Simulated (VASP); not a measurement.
# 1T-PtTe₂ bilayer: electron bands

1T-PtTe₂ bilayer, with a = 3.968 Å in the plane. The plot shows bands calculated in VASP with the PBE functional (a plane-wave cutoff of 350 eV and 9 × 9 × 1 k-points). Dots are the computed points. Zero is the Fermi level.

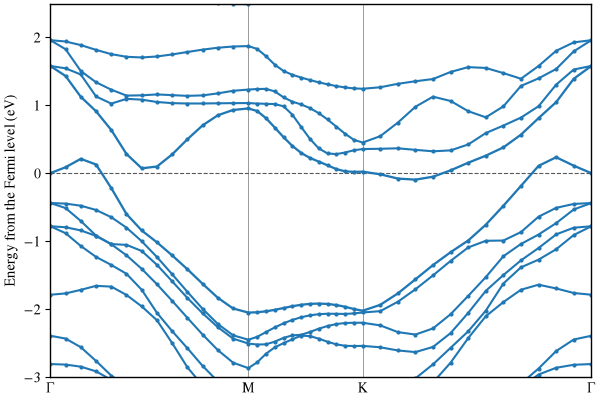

There is no gap: two bands pass through the Fermi level on the path. The bands overlap by only 0.33 eV, and PBE tends to make gaps too small, so the real material may have a small gap. The lowest of them runs from −2.05 eV at M to 0.23 eV between Γ and K (about 15 % of the way from Γ). Another, higher up, runs from −0.10 eV between K and Γ (about 23 % of the way from K) to 1.58 eV at Γ. Spin–orbit coupling is left out.

The run (VASP, SCF and bands, PBE+D3(BJ), Te2Pt, 6 atoms, k-mesh 9×9×1, cutoff 350 eV) took 19 s on 4 MPI ranks of Intel Xeon 6975P-C (Granite Rapids), shared host.
